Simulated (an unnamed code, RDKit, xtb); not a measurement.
# Isomers of C3H5BrOSi, a sample narrowed down, part 2 of 2

A sample of isomers of C3H5BrOSi is drawn. Aim: find which of them has the lowest free energy at 298.15 K, then its properties. The sample is small against all isomers, and the most stable one of this formula need not be in it.

xtb, the unnamed code and PySCF; isolated molecules. The steps go on from the part before.

**6. The relaxed candidates**

```tsv
label	spin	r2SCAN-D4/def2-SVP (kcal/mol)	B3LYP/def2-SVP, relaxed (kcal/mol)	time
c664a	singlet	0.0	0.0	14 s
c710b	singlet	3.0	0.6	73 s
c301a	singlet	20.3	17.8	27 s
```

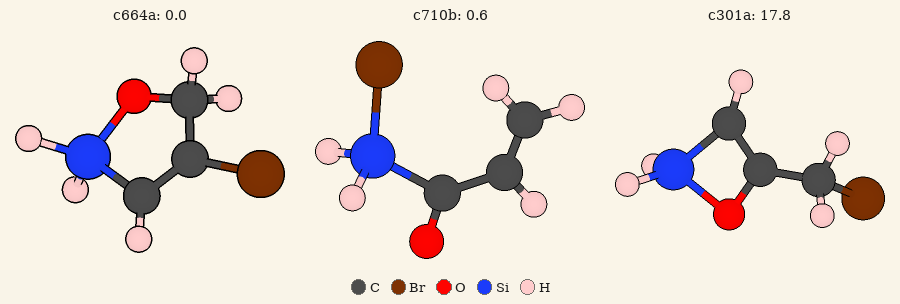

The relaxed structures, with energies at B3LYP/def2-SVP in kcal/mol.

**7. Vibrations and thermal terms**

The lowest few in one piece go on as finalists. In this search the thermal terms come from GFN2-xTB at its own nearest minimum. The first, c664a:

File start.xyz:

```xyz
11
c664a
C     -0.044769    -0.176215    -1.033446
C      0.634831     0.216694    -2.119766
C      0.266159     0.489845     0.293340
Br    -1.392246    -1.521586    -1.002541
O      1.278884     1.452738     0.088406
Si     1.801350     1.549548    -1.514811
H      0.469864    -0.212841    -3.109016
H      1.570486     2.904205    -2.092111
H      3.251366     1.230043    -1.645463
H      0.593978    -0.267248     1.030344
H     -0.645078     0.966013     0.701661
```

The run is started by

```bash
$ xtb start.xyz --gfn 2 --ohess tight
```

The log of the run, shortened:

```text
* xtb version 6.7.1
[...]
          :  # basis functions                  41          :
[...]
          :  # electrons                        34          :
[...]
          :  Hamiltonian                  GFN2-xTB          :
[...]
          :  net charge                          0          :
          :  unpaired electrons                  0          :
[...]
   *** convergence criteria satisfied after 15 iterations ***
[...]
   *** GEOMETRY OPTIMIZATION CONVERGED AFTER 7 ITERATIONS ***
[...]
   *** convergence criteria satisfied after 3 iterations ***
[...]
         ::                     SUMMARY                     ::
         :::::::::::::::::::::::::::::::::::::::::::::::::::::
         :: total energy             -18.872939182076 Eh    ::
         :: gradient norm              0.000072589576 Eh/a0 ::
         :: HOMO-LUMO gap              4.111155932831 eV    ::
         ::.................................................::
         :: SCC energy               -19.051218379628 Eh    ::
         :: -> isotropic ES            0.038881748733 Eh    ::
         :: -> anisotropic ES          0.001442569256 Eh    ::
         :: -> anisotropic XC         -0.000200820813 Eh    ::
         :: -> dispersion             -0.008843457639 Eh    ::
         :: repulsion energy           0.178279197552 Eh    ::
         :: add. restraining           0.000000000000 Eh    ::
         :: total charge               0.000000000000 e     ::
         :::::::::::::::::::::::::::::::::::::::::::::::::::::
[...]
        17        2.0000           -0.4047371             -11.0135 (HOMO)
        18                         -0.2536549              -6.9023 (LUMO)
[...]
molecular dipole:
                 x           y           z       tot (Debye)
 q only:        0.679       0.584      -0.367
   full:        0.747       0.706      -0.167       2.647
molecular quadrupole (traceless):
[...]
          | TOTAL ENERGY              -18.872939182077 Eh   |
          | TOTAL ENTHALPY            -18.795346066660 Eh   |
          | TOTAL FREE ENERGY         -18.835027290479 Eh   |
          | GRADIENT NORM               0.000072726354 Eh/α |
[...]
```

**8. Zero-point energy and free-energy terms**

As xtb prints them, at 298.15 K, with its own treatment of low modes:

```tsv
label	SMILES	spin	lowest mode (cm⁻¹)	zero-point (kcal/mol)	G − E (kcal/mol)
c664a	BrC1=C[SiH2]OC1	singlet	139	43.8	23.8
c710b	C=CC(=O)[SiH2]Br	singlet	45i	42.6	21.7
c301a	[Br][CH2][C]1[CH][SiH2][O]1 ‡	singlet	35	43.1	22.4
```

‡ marks the bonded skeleton alone, with all bonds drawn single: no Lewis structure was assigned that passes a check against the bond lengths.

c710b keeps an imaginary mode, a small one that points to a nearly free motion; the harmonic terms are rough for it.

**9. Last filter: a higher level**

Each finalist gets a single point at CCSD(T)/def2-SVP + MP2/def2-TZVPP - MP2/def2-SVP.

c664a, CCSD(T)/def2-SVP:

File input.yaml:

```yaml
crystal:
  periodic: [false, false, false]
  atoms:
    - {symbol: C, position_ang: [-0.044769, -0.176215, -1.033446]}
    - {symbol: C, position_ang: [0.634831, 0.216694, -2.119766]}
    - {symbol: C, position_ang: [0.266159, 0.489845, 0.293340]}
    - {symbol: Br, position_ang: [-1.392246, -1.521586, -1.002541]}
    - {symbol: O, position_ang: [1.278884, 1.452738, 0.088406]}
    - {symbol: Si, position_ang: [1.801350, 1.549548, -1.514811]}
    - {symbol: H, position_ang: [0.469864, -0.212841, -3.109016]}
    - {symbol: H, position_ang: [1.570486, 2.904205, -2.092111]}
    - {symbol: H, position_ang: [3.251366, 1.230043, -1.645463]}
    - {symbol: H, position_ang: [0.593978, -0.267248, 1.030344]}
    - {symbol: H, position_ang: [-0.645078, 0.966013, 0.701661]}
basis:
  gaussian: {orbitals: def2-SVP}
correlation: {method: ccsd_t, frozen_orbitals: {C: 1, Si: 5, Br: 9, H: 0, O: 1}}
```

The run is started by

```bash
$ dft run input.yaml --threads 4 --pin off --max-ram 7830MiB --events-out events.jsonl --progress --plain --runs-dir runs
```

The log of the run, shortened:

```text
Warning: RAYON_NUM_THREADS=4 ignored (pool sized by the plan → 4); use --threads N
Functional definition: HF
  name "HF"
[...]
1295 factors; integrals over basis functions are off by at most 1.4e-3 eV
[...]
mean field -83054.19198824 eV, -3052.1852594146 hartree, gradient 3.7e-6 eV, S^2 0.000000; 0 other end points of the search recorded, 0 dependent functions left out
18 core orbitals not correlated: weight in the atoms' cores, before any rotation towards them, 1.000 or more for the frozen orbitals, at most 0.000 for the correlated occupied ones
reference -83054.19198824 eV, -3052.1852594146 hartree; 22, 22 occupied and 91, 91 virtual orbitals, 1295 factors
second order -24.49876825 eV of doubles, -0.00000000 eV of singles
cycle   1  -24.82420924 eV  change   -3.3e-1 eV  update   1.1e-1
[...]
cycle   9  -25.62162808 eV  change   -1.5e-5 eV  update   2.7e-5
perturbative correction -0.83273118 eV, -0.0306023066 hartree
Total energy: -83080.64634751 eV, -3053.1574391863 hartree
```

Wall time 21 s (4 threads of Arm Neoverse V1, shared host); peak memory 0.87 GiB.

**10. c664a at MP2/def2-TZVPP**

input.yaml: that of step 9 with these lines changed.

```diff
@@ -1 +1,3 @@
+basis:
+  gaussian: {orbitals: def2-TZVPP}
 crystal:
@@ -14,4 +16,2 @@
     - {symbol: H, position_ang: [-0.645078, 0.966013, 0.701661]}
-basis:
-  gaussian: {orbitals: def2-SVP}
-correlation: {method: ccsd_t, frozen_orbitals: {C: 1, Si: 5, Br: 9, H: 0, O: 1}}
+correlation: {method: mp2, frozen_orbitals: {C: 1, Si: 5, Br: 9, H: 0, O: 1}}
```

The run is started by

```bash
$ dft run input.yaml --threads 4 --pin off --max-ram 7830MiB --events-out events.jsonl --progress --plain --runs-dir runs
```

The log of the run:

```text
Warning: RAYON_NUM_THREADS=4 ignored (pool sized by the plan → 4); use --threads N
Functional definition: HF
  name "HF"
  exchange = exact_x
  correlation = 0
1743 factors; integrals over basis functions are off by at most 8.9e-4 eV
mean field evaluation 1: about -83067.3808 eV, gradient 3.9e1 eV
mean field evaluation 2: about -83067.7688 eV, gradient 4.0e1 eV
mean field evaluation 4: about -83071.6831 eV, gradient 5.0e0 eV
mean field evaluation 8: about -83071.7762 eV, gradient 3.9e-1 eV
mean field evaluation 16: about -83071.7775 eV, gradient 2.1e-6 eV
mean field -83071.77749474 eV, -3052.8315148585 hartree, gradient 2.1e-6 eV, S^2 0.000000; 0 other end points of the search recorded, 0 dependent functions left out
18 core orbitals not correlated: weight in the atoms' cores, before any rotation towards them, 1.000 or more for the frozen orbitals, at most 0.000 for the correlated occupied ones
reference -83071.77749474 eV, -3052.8315148585 hartree; 22, 22 occupied and 244, 244 virtual orbitals, 1743 factors
second order -30.12204227 eV of doubles, -0.00000000 eV of singles
Total energy: -83101.89953700 eV, -3053.9384794943 hartree
```

Wall time 7.5 s (4 threads of Arm Neoverse V1, shared host); peak memory 0.89 GiB.

**11. c710b at CCSD(T)/def2-SVP**

File input.yaml:

```yaml
crystal:
  periodic: [false, false, false]
  atoms:
    - {symbol: C, position_ang: [-0.054070, 0.355212, 0.092187]}
    - {symbol: C, position_ang: [-0.238603, 0.226722, -1.230591]}
    - {symbol: C, position_ang: [0.558084, -0.651988, -2.108317]}
    - {symbol: Br, position_ang: [2.837473, -2.058215, 0.384267]}
    - {symbol: O, position_ang: [0.334458, -0.724109, -3.307674]}
    - {symbol: Si, position_ang: [2.041961, -1.843937, -1.725485]}
    - {symbol: H, position_ang: [0.722961, -0.199863, 0.624210]}
    - {symbol: H, position_ang: [-0.682120, 1.026158, 0.684820]}
    - {symbol: H, position_ang: [-1.020982, 0.787458, -1.756494]}
    - {symbol: H, position_ang: [1.589395, -3.189036, -2.159336]}
    - {symbol: H, position_ang: [3.164117, -1.358419, -2.566451]}
basis:
  gaussian:
    orbitals: def2-SVP
correlation:
  method: ccsd_t
  frozen_orbitals: {C: 1, Si: 5, Br: 9, H: 0, O: 1}
```

The run is started by

```bash
$ dft run input.yaml --threads 4 --pin off --max-ram 7830MiB --events-out events.jsonl --progress --plain --runs-dir runs
```

The log of the run, shortened:

```text
Warning: RAYON_NUM_THREADS=4 ignored (pool sized by the plan → 4); use --threads N
Functional definition: HF
  name "HF"
[...]
1298 factors; integrals over basis functions are off by at most 1.2e-3 eV
[...]
mean field -83054.14078608 eV, -3052.1833777700 hartree, gradient 2.2e-6 eV, S^2 0.000000; 0 other end points of the search recorded, 0 dependent functions left out; unrestricted orbitals would lower it
18 core orbitals not correlated: weight in the atoms' cores, before any rotation towards them, 1.000 or more for the frozen orbitals, at most 0.000 for the correlated occupied ones
reference -83054.14078608 eV, -3052.1833777700 hartree; 22, 22 occupied and 91, 91 virtual orbitals, 1298 factors
second order -24.40050757 eV of doubles, -0.00000000 eV of singles
cycle   1  -24.70944977 eV  change   -3.1e-1 eV  update   1.3e-1
[...]
cycle   9  -25.59407955 eV  change   -3.9e-5 eV  update   4.4e-5
perturbative correction -0.87154075 eV, -0.0320285316 hartree
Total energy: -83080.60640638 eV, -3053.1559713770 hartree
```

Run time: 21 s. Hardware: 4 threads of Arm Neoverse V1, shared host; peak memory 0.87 GiB.

For c710b the log finds that unrestricted Hartree-Fock orbitals lie lower, a sign to watch the closed-shell reference there.

**12. Free energies and the winner**

Energies in kcal/mol from c664a; G adds the thermal terms to the CCSD(T)/def2-SVP + MP2/def2-TZVPP - MP2/def2-SVP energy. The columns left of the relaxed level are at the tight-binding geometries.

```tsv
label	SMILES	spin	GFN2-xTB	HF/STO-3G	r2SCAN-D4/def2-SVP	B3LYP/def2-SVP	HF/def2-SVP	MP2/def2-SVP	CCSD(T)/def2-SVP + MP2/def2-TZVPP - MP2/def2-SVP	G	share at equilibrium	T1
c664a	BrC1=C[SiH2]OC1	singlet	0.0	0.0	0.0	0.0	0.0	0.0	0.0	0.0	100.0 %	0.010
c710b	C=CC(=O)[SiH2]Br	singlet	22.1	17.9	3.0	0.6	1.2	3.4	8.2	6.2	< 0.1 %	0.013
c301a	[Br][CH2][C]1[CH][SiH2][O]1 ‡	singlet	24.0	29.2	20.3	17.8	20.6	18.4	18.4	17.0	< 0.1 %	0.011
```

‡ marks the bonded skeleton alone, with all bonds drawn single: no Lewis structure was assigned that passes a check against the bond lengths.

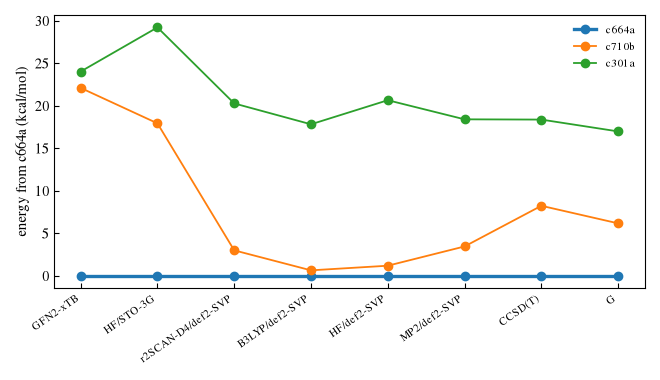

The finalists at each level, measured from c664a.

Lowest found: c664a, `BrC1=C[SiH2]OC1`, a singlet. Bond lengths: C1–C2 1.340 Å, C1–C3 1.517 Å, C1–Br4 1.904 Å, C3–O5 1.412 Å, C2–Si6 1.872 Å, O5–Si6 1.689 Å, C2–H7 1.091 Å, Si6–H8 1.491 Å, Si6–H9 1.491 Å, C3–H10 1.106 Å, C3–H11 1.106 Å. Some angles: C1–C2–Si6 105.2°, C2–C1–C3 118.4°, C2–C1–Br4 125.4°, C3–C1–Br4 116.2°, C1–C3–O5 108.6°, C3–O5–Si6 113.5°, C2–Si6–O5 94.2°, C1–C2–H7 122.9°, Si6–C2–H7 131.9°, C1–C3–H10 110.1°.

```xyz
11

C    -0.0448   -0.1762   -1.0334
C     0.6348    0.2167   -2.1198
C     0.2662    0.4898    0.2933
Br   -1.3922   -1.5216   -1.0025
O     1.2789    1.4527    0.0884
Si    1.8014    1.5495   -1.5148
H     0.4699   -0.2128   -3.1090
H     1.5705    2.9042   -2.0921
H     3.2514    1.2300   -1.6455
H     0.5940   -0.2672    1.0303
H    -0.6451    0.9660    0.7017
```

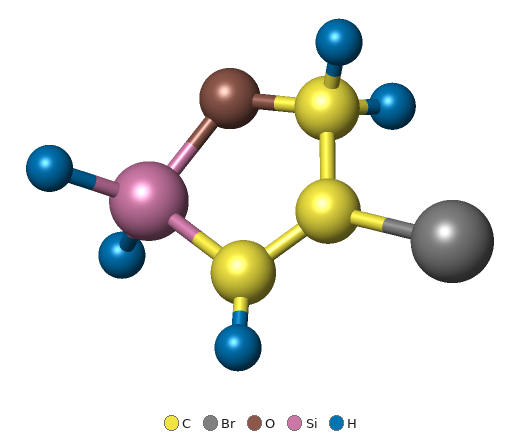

The lowest structure found, seen from a chosen angle (carbon yellow, bromine grey, oxygen brown, silicon pink, hydrogen blue).

**13. Summary of results**

This closing draws on all 2 parts.

| quantity | value |
| --- | --- |
| lowest structure found | BrC1=C[SiH2]OC1, singlet |
| next finalist | C=CC(=O)[SiH2]Br, singlet, 6.2 kcal/mol higher in G |
| share at equilibrium, among the finalists | 100.0 % |
| funnel | 12 starts, 12 minima at GFN2-xTB, 8 screening runs, 3 relaxed, 3 ranked |

What this shows: The search ends on `BrC1=C[SiH2]OC1`. Among the finalists first place is clear (6.2 kcal/mol); structures outside the list aren't covered. GFN2-xTB, HF/STO-3G, r2SCAN-D4/def2-SVP, B3LYP/def2-SVP, HF/def2-SVP and MP2/def2-SVP already put its bonding pattern lowest among the structures in one piece. 2 minima inside the window were never screened. The search is not exhaustive (a finite list of starts, one conformer a finalist), so a lower isomer can't be ruled out. Only 7 drawn patterns were tried, so whole families of isomers are missing, and the result ranks this sample alone.
